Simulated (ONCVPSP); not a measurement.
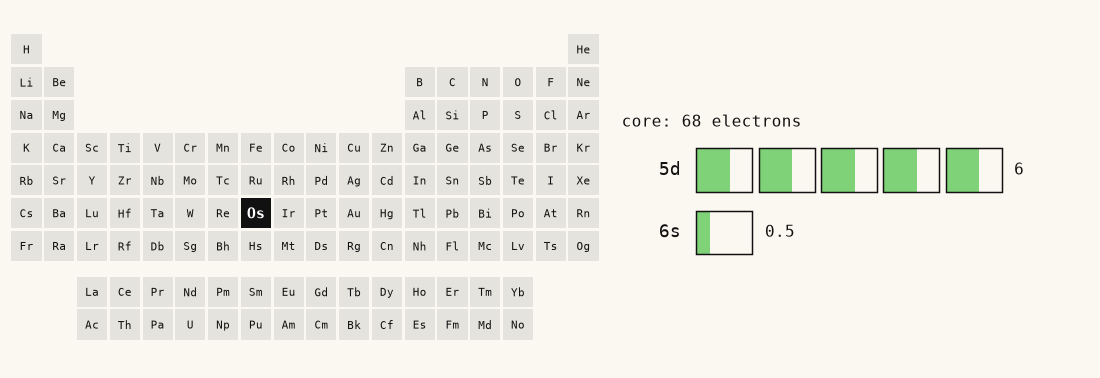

Left, the place of osmium in the periodic table; right, the valence shells of the reference configuration: a box for each of the 2l + 1 orbitals, shaded by the share of the shell that is filled, with the electron count at the right.

**Run report: Os, pseudopotential generation (part 1 of 2)**

- system: osmium (Os, Z = 76), core [Xe] 4f14, reference valence 5d6 6s0.5 (an ion of charge +1.5), valence charge 8.
- method: ONCV potential, revPBE, fully relativistic, made with ONCVPSP 4.0.1

**Key numbers**

- outcome: generated, with a ghost state
- cutoffs needed: 17 Ha and 20 Ha (the cutoffs at which the residual kinetic energy of the hardest occupied pseudo-wave falls to 1 and 0.1 mHa per electron)
- ghost test: GHOST(-) flagged for s at -150.2 eV, p3/2 at -70.0 eV, p1/2 at -1990.7 eV; GHOST(+) flagged for s at 64.1 eV, p1/2 at 123.9 eV (flags above 300 eV left out)
- largest excitation error: +30 meV (all-electron minus pseudo) for 5d6 6s2, out of 4 test configurations
- clearest signs, in the scattering phases, of states that the all-electron atom lacks: s near 2.4 Ha, p3/2 near 0.9 Ha
- range over which the phases arctan(r R′/R) at the test radius agree within 0.05 rad (a looser test near the poles than one of phase shifts): s: up to about 2.0 Ha; p3/2: between about -1.5 and 0.8 Ha; p1/2: up to about 4.1 Ha; d5/2: over the whole range computed; d3/2: over the whole range computed; f7/2: not judged, local potential alone; f5/2: not judged, local potential alone
- hardware: 1 CPU thread, shared host
- wall time: 8.1 s

**Remarks**

The potential has a bound ghost state, so it can't be used as it stands. Warnings of the program, in the generation or the tests: wellstate: moderately localized bound state found for n= 6 l= 1.

**Input file**
```
# ATOM AND REFERENCE CONFIGURATION
# atsym  z   nc   nv     iexc    psfile
  Os 76.00   12    2  -102130      upf
#
#   n    l    f
    1    0    2.00
    2    0    2.00
    2    1    6.00
    3    0    2.00
    3    1    6.00
    3    2   10.00
    4    0    2.00
    4    1    6.00
    4    2   10.00
    4    3   14.00
    5    0    2.00
    5    1    6.00
    5    2    6.00
    6    0    0.50
#
# PSEUDOPOTENTIAL AND OPTIMIZATION
# lmax
    2
#
#   l,   rc,      ep,       ncon, nbas, qcut
    0    2.35    0.00    4    7    2.40
    1    2.25    0.09    4    7    3.40
    2    1.50    0.00    4    7    7.00
#
# LOCAL POTENTIAL
# lloc, lpopt,  rc(5),   dvloc0
    4    5    1.05    6.00
#
# VANDERBILT-KLEINMAN-BYLANDER PROJECTORs
# l, nproj, debl
    0    2    1.10
    1    3    3.20
    2    2    1.40
#
# MODEL CORE CHARGE
# icmod, fcfact, rcfact
    0    0.00    0.00
#
# LOG DERIVATIVE ANALYSIS
# epsh1, epsh2, depsh
   -2.00    5.00    0.02
#
# OUTPUT GRID
# rlmax, drl
    6.00    0.01
#
# TEST CONFIGURATIONS
# ncnf
    4
# nvcnf
#   n    l    f
    2
    5    2    6.00
    6    0    2.00
#
    2
    5    2    6.00
    6    0    1.00
#
    2
    5    2    6.00
    6    0    0.00
#
    2
    5    2    6.50
    6    0    1.50
#
```

Launched with:
```bash
oncvpspr.x < Os.dat > Os.out
```

**The program's output (extracts)**
```
ONCVPSP  (Optimized Norm-Conservinng Vanderbilt PSeudopotential)
relativistic version 4.0.1

#   n    l    f        energy (Ha)
    1    0    2.00    -2.7115255D+03
    2    0    2.00    -4.7225929D+02
    2    1    6.00    -3.9579789D+02    -4.5207401D+02
    3    0    2.00    -1.1024242D+02
    3    1    6.00    -8.8961142D+01    -1.0123405D+02
    3    2   10.00    -7.1255996D+01    -7.3913900D+01
    4    0    2.00    -2.3625164D+01
    4    1    6.00    -1.6965757D+01    -1.9847697D+01
    4    2   10.00    -1.0244729D+01    -1.0778493D+01
    4    3   14.00    -2.3131254D+00    -2.4162004D+00
    5    0    2.00    -3.8111880D+00
    5    1    6.00    -2.2012427D+00    -2.6494496D+00
    5    2    6.00    -6.5811152D-01    -6.9918124D-01
    6    0    0.50    -6.1589271D-01

Reference configufation results
  iterations    26
  all-electron total energy (Ha)   -1.72815130D+04

Begin loop to  construct optimized pseudo wave functions
and semi-local pseudopoentials for all angular momenta

   Wellstate for l =  0  n =  7 kap= -1
     eigenvalue =   0.4841
     asymptotic potential =   0.9841
     half-point radius =  3.6721

Calculating optimized projector #   1

 for l=   0

    Fraction of norm inside rc  0.377038
    Optimizing pswf for qcut=   2.40 a_B^-1,  ecut=   2.87 Ha
    Residual kinetic energy error=  8.45D-03 Ha

    Energy error per electron        Cutoff
         Ha          eV             Ha
         0.01000     0.27211        2.73
         0.00100     0.02721        8.61
         0.00010     0.00272       18.55
         0.00001     0.00027       21.96

Calculating optimized projector #   2

 for l=   0

    Fraction of norm inside rc  0.196166
    Optimizing pswf for qcut=   2.40 a_B^-1,  ecut=   2.87 Ha
    Residual kinetic energy error=  4.71D-02 Ha

    Energy error per electron        Cutoff
         Ha          eV             Ha
         0.01000     0.27211        4.32
         0.00100     0.02721       16.08
         0.00010     0.00272       29.95
         0.00001     0.00027       35.61

WARNING wellstate: moderately localized bound state found for n= 6 l=  1
WARNING scattering state with energy  0.05000000
WARNING will be used for the first projector

   Wellstate for l =  1  n =  7 kap= -2
     eigenvalue =   0.0500
     asymptotic potential =   0.5500
     half-point radius =  7.3456

   Wellstate for l =  1  n =  9 kap= -2
     eigenvalue =   3.2500
     asymptotic potential =   3.7500
     half-point radius =  4.4118

   Wellstate for l =  1  n = 10 kap= -2
     eigenvalue =   6.4500
     asymptotic potential =   6.9500
     half-point radius =  3.9699

Calculating optimized projector #   1

 for l=   1

    Fraction of norm inside rc  0.089684
    Optimizing pswf for qcut=   3.41 a_B^-1,  ecut=   5.81 Ha
    Residual kinetic energy error=  2.90D-03 Ha

    Energy error per electron        Cutoff
         Ha          eV             Ha
         0.01000     0.27211        1.89
         0.00100     0.02721       20.06
         0.00010     0.00272       28.67
         0.00001     0.00027       39.97

Calculating optimized projector #   2

 for l=   1

    Fraction of norm inside rc  0.084110
    Optimizing pswf for qcut=   3.41 a_B^-1,  ecut=   5.81 Ha
    Residual kinetic energy error=  1.36D-01 Ha

    Energy error per electron        Cutoff
         Ha          eV             Ha
         0.01000     0.27211       34.27
         0.00100     0.02721       41.20
         0.00010     0.00272       54.34
         0.00001     0.00027       84.75

Calculating optimized projector #   3

 for l=   1

    Fraction of norm inside rc  0.083164
    Optimizing pswf for qcut=   3.41 a_B^-1,  ecut=   5.81 Ha
    Residual kinetic energy error=  2.47D-01 Ha

    Energy error per electron        Cutoff
         Ha          eV             Ha
         0.01000     0.27211       42.96
         0.00100     0.02721       53.22
         0.00010     0.00272       68.36
         0.00001     0.00027      102.35

   Wellstate for l =  1  n =  6 kap=  1
     eigenvalue =   0.0900

   Wellstate for l =  1  n =  9 kap=  1
     eigenvalue =   2.8107

   Wellstate for l =  1  n = 10 kap=  1
     eigenvalue =   6.4021

Calculating optimized projector #   1

 for l=   1

    Fraction of norm inside rc  0.182031
    Optimizing pswf for qcut=   3.41 a_B^-1,  ecut=   5.81 Ha
    Residual kinetic energy error=  1.77D-03 Ha

    Energy error per electron        Cutoff
         Ha          eV             Ha
         0.01000     0.27211        1.11
         0.00100     0.02721       13.33
         0.00010     0.00272       27.93
         0.00001     0.00027       38.51

Calculating optimized projector #   2

 for l=   1

    Fraction of norm inside rc  0.087654
    Optimizing pswf for qcut=   3.41 a_B^-1,  ecut=   5.81 Ha
    Residual kinetic energy error=  7.99D-02 Ha

    Energy error per electron        Cutoff
         Ha          eV             Ha
         0.01000     0.27211       31.54
         0.00100     0.02721       39.74
         0.00010     0.00272       51.68
         0.00001     0.00027       74.63

Calculating optimized projector #   3

 for l=   1

    Fraction of norm inside rc  0.093757
    Optimizing pswf for qcut=   3.41 a_B^-1,  ecut=   5.81 Ha
    Residual kinetic energy error=  3.84D-01 Ha

    Energy error per electron        Cutoff
         Ha          eV             Ha
         0.01000     0.27211       23.50
         0.00100     0.02721       36.06
         0.00010     0.00272       52.46
         0.00001     0.00027       61.43

   Wellstate for l =  2  n =  6 kap= -3
     eigenvalue =   0.7419
     asymptotic potential =   1.2419
     half-point radius =  2.8862

Calculating optimized projector #   1

 for l=   2

    Fraction of norm inside rc  0.423375
    Optimizing pswf for qcut=   7.01 a_B^-1,  ecut=  24.57 Ha
    Residual kinetic energy error=  2.48D-05 Ha

    Energy error per electron        Cutoff
         Ha          eV             Ha
         0.01000     0.27211       12.50
         0.00100     0.02721       16.07
         0.00010     0.00272       19.36
         0.00001     0.00027       55.05

Calculating optimized projector #   2

 for l=   2

    Fraction of norm inside rc  0.137664
    Optimizing pswf for qcut=   7.01 a_B^-1,  ecut=  24.57 Ha
    Residual kinetic energy error=  1.48D-05 Ha

    Energy error per electron        Cutoff
         Ha          eV             Ha
         0.01000     0.27211       12.39
         0.00100     0.02721       16.23
         0.00010     0.00272       19.42
         0.00001     0.00027       30.79

   Wellstate for l =  2  n =  6 kap=  2
     eigenvalue =   0.7008

Calculating optimized projector #   1

 for l=   2

    Fraction of norm inside rc  0.456860
    Optimizing pswf for qcut=   7.01 a_B^-1,  ecut=  24.57 Ha
    Residual kinetic energy error=  1.51D-05 Ha

    Energy error per electron        Cutoff
         Ha          eV             Ha
         0.01000     0.27211       13.28
         0.00100     0.02721       17.10
         0.00010     0.00272       20.27
         0.00001     0.00027       40.95

Calculating optimized projector #   2

 for l=   2

    Fraction of norm inside rc  0.138554
    Optimizing pswf for qcut=   7.01 a_B^-1,  ecut=  24.57 Ha
    Residual kinetic energy error=  9.78D-06 Ha

    Energy error per electron        Cutoff
         Ha          eV             Ha
         0.01000     0.27211       13.07
         0.00100     0.02721       17.13
         0.00010     0.00272       20.34
         0.00001     0.00027       24.52

Construct Vanderbilt / Kleinmman-Bylander projectors

B matrix Hermiticity error, ll=  0  kap= -1
   1   2    7.8301D-05

  Orthonormal projector coefficients  8.1671E+00  1.0514E+00

B matrix Hermiticity error, ll=  1  kap= -2
   1   2   -1.2130D-04
   1   3    1.7510D-04
   2   3    1.6970D-04

  Orthonormal projector coefficients -2.0353E+01  9.6807E+00  1.8664E+00

B matrix Hermiticity error, ll=  1  kap=  1
   1   2    1.7780D-04
   1   3   -2.3315D-04
   2   3    1.8592D-04

  Orthonormal projector coefficients -9.0061E+01  9.1788E+00  1.5648E+00

B matrix Hermiticity error, ll=  2  kap= -3
   1   2    1.7166D-04

  Orthonormal projector coefficients  4.2733E+00  7.0546E-01

B matrix Hermiticity error, ll=  2  kap=  2
   1   2    1.8366D-04

  Orthonormal projector coefficients  4.1687E+00  7.1426E-01

 Orthonormal scalar projector coefficients, l =  1
 -3.7874E+01  9.3668E+00 -5.5015E+00  1.6925E+00  3.9701E-03  2.0588E-03

 Orthonormal spin-orbit projector coefficients, l =  1
  5.4410E+01 -8.6494E+00  1.0454E+00  3.0300E-01 -8.4587E-02 -1.7129E-02

 Orthonormal scalar projector coefficients, l =  2
  4.2263E+00  7.0896E-01  5.1867E-03  4.0736E-05

 Orthonormal spin-orbit projector coefficients, l =  2
  1.2597E-01 -1.1922E-01  3.2172E-02 -5.8230E-04

Pseudoatom total energy  -14.263131

Diagnostic tests using Vanderbilt-Kleinman-Bylander pseudopotentials
  relativistic with J = L +/- 1/2 projectors

   l  kap   rcore       rmatch      e in        delta e    norm test   slope test

   0  -1   2.3585180   2.4301277  -0.6158927  -0.0000011   1.0000353   1.0000725
   0  -1   2.3585180   2.4301277   0.4841073   0.0000008   1.0001888   1.0001888

   1  -2   2.2617955   2.3304685   0.0500000   0.0000066   1.0000286   1.0000286
   1   1   2.2617955   2.3304685  -0.3893426   0.0000043   1.0001037   1.0001037
   1  -2   2.2617955   2.3304685   3.2500000   0.0000095   1.0003336   1.0003336
   1   1   2.2617955   2.3304685   3.2021322   0.0000277   1.0003239   1.0003239
   1  -2   2.2617955   2.3304685   6.4500000   0.0001991   1.0002891   1.0002891
   1   1   2.2617955   2.3304685   6.3974914   0.0001614   1.0002332   1.0002332

   2  -3   1.5058809   1.5516028  -0.6581115  -0.0000055   1.0000878   1.0001599
   2   2   1.5058809   1.5516028  -0.6991812   0.0000235   1.0001012   1.0000616
   2  -3   1.5058809   1.5516028   0.7418885   0.0000102   1.0003126   1.0003126
   2   2   1.5058809   1.5516028   0.7221955   0.0000111   1.0003212   1.0003212

Diagnostic tests using Vanderbilt-Kleinman-Bylander pseudopotentials
  relativistic with scalar and spin-orbit non-local projectors

   l  kap   rcore       rmatch      e in        delta e    norm test   slope test

   0  -1   2.3585180   2.4301277  -0.6158927  -0.0000011   1.0000353   1.0000725
   0  -1   2.3585180   2.4301277   0.4841073   0.0000008   1.0001888   1.0001888

   1  -2   2.2617955   2.3304685   0.0500000   0.0005314   0.9999563   0.9999563
   1   1   2.2617955   2.3304685  -0.3893426  -0.0010019   1.0002770   1.0002770
   1  -2   2.2617955   2.3304685   3.2500000   0.0004398   1.0003459   1.0003459
   1   1   2.2617955   2.3304685   3.2021322  -0.0015634   1.0001105   1.0001105
   1  -2   2.2617955   2.3304685   6.4500000   0.0001946   1.0003606   1.0003606
   1   1   2.2617955   2.3304685   6.3974914   0.0001206   1.0002202   1.0002202

   2  -3   1.5058809   1.5516028  -0.6581115  -0.0000060   1.0000876   1.0001566
   2   2   1.5058809   1.5516028  -0.6991812   0.0000230   1.0001011   1.0000590
   2  -3   1.5058809   1.5516028   0.7418885   0.0000091   1.0003125   1.0003125
   2   2   1.5058809   1.5516028   0.7221955   0.0000101   1.0003211   1.0003211

Ghost test for J = L + 1/2

 Testing for bound ghosts
   n   l    E NL Schr. Eq   E Basis Diag.   E Cutoff

       0                       -5.518662     33.54  WARNING - GHOST(-)
   1   0       -0.615894       -0.614966     33.54

       1                       -2.571303     58.57  WARNING - GHOST(-)
   2   1       -0.366934       -0.353242     58.57

   3   2       -0.658117       -0.650731    113.50
```

(Continued in part 2.)
